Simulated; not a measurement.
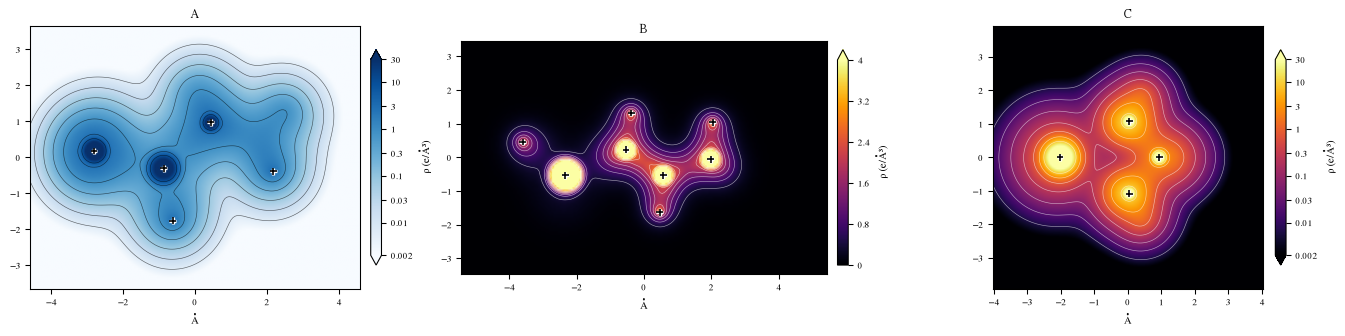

The total electron density of 3 systems, each on a plane through atoms (crosses mark nuclei in the plane).

The calculation used isolated molecule in a Gaussian basis; Kohn-Sham density functional theory, functional PBE0.

System 1: C₂H₆ClSi (SMILES CC[SiH+]Cl) (charge +1), the plane of atoms Cl3, Si4 and H10. Geometry: B3LYP-D3(BJ)/def2-SVP.

```xyz
10

C    -1.1363    1.8794    0.4806
C    -1.4364    0.4223    0.8840
Cl   -0.5296   -1.9408    3.0633
Si   -0.8637   -0.0430    2.5637
H    -1.5509    2.6035    1.1980
H    -1.6006    2.0788   -0.4958
H    -0.0566    2.0614    0.3810
H    -2.5316    0.2282    0.9156
H    -1.0370   -0.3237    0.1733
H    -0.6430    0.9192    3.6633
```

System 2: CH₄GaO₂ (charge +1), the plane of atoms O3, C1 and O4. Geometry: PBE0-D3(BJ)/def2-SVP.

| atom | x (Å) | y (Å) | z (Å) |
| --- | --- | --- | --- |
| C | 0.1828 | 0.3149 | 0.8299 |
| Ga | 1.0845 | -0.4055 | -1.9001 |
| O | 0.9183 | -0.7983 | 0.3920 |
| O | -0.0065 | 0.9917 | -0.3858 |
| H | -0.7799 | 0.0093 | 1.2749 |
| H | 0.7632 | 0.9259 | 1.5427 |
| H | -0.2344 | 1.9259 | -0.2753 |
| H | 0.9039 | -1.5390 | 1.0150 |

System 3: C₃H₆Al (SMILES C[CH][CH][AlH]) (doublet), the plane of atoms C1, C2 and H6. Geometry: PBE0-D3(BJ)/def2-SVP.

```yaml
atoms:
  - { symbol: C, position_ang: [-0.8094, -1.0512, 2.7266] }
  - { symbol: C, position_ang: [0.0577, -0.9038, 1.7049] }
  - { symbol: C, position_ang: [0.2087, 0.3011, 0.8379] }
  - { symbol: Al, position_ang: [-0.9099, -2.6839, 3.7886] }
  - { symbol: H, position_ang: [-1.4685, -0.1925, 2.9360] }
  - { symbol: H, position_ang: [0.7357, -1.7361, 1.4593] }
  - { symbol: H, position_ang: [1.2373, 0.6967, 0.8932] }
  - { symbol: H, position_ang: [0.0351, 0.0454, -0.2213] }
  - { symbol: H, position_ang: [-0.4895, 1.1011, 1.1235] }
  - { symbol: H, position_ang: [-1.9794, -2.7754, 4.9881] }
```

Match each panel to its system.

Answer. Panel A is system 1, C₂H₆ClSi: the plane holds C, Cl, Si and H. C–Si (1.83 Å): the density is about 1 e/Å³ at the midpoint. Panel B is system 3, C₃H₆Al: the plane holds C, Al and H. C–C (1.35 Å): the density is about 2.3 e/Å³ at the midpoint. Panel C is system 2, CH₄GaO₂: the plane holds C, Ga and O. C–O (1.40 Å): the density is about 2.1 e/Å³ at the midpoint, with its minimum of 1.8 e/Å³ about 0.5 Å from C.

Cost: 3 timed runs behind this (inputs of 8 to 10 atoms) took 6 to 9 s of wall time each, on 2 threads of Arm Neoverse V1 or Arm Neoverse V2. Launch command: `dft run input.yaml --threads 2 --pin off --max-ram 4350MiB --events-out events.jsonl --progress --plain --runs-dir runs`. The hosts were shared, so the times are rough. The program was a development build.
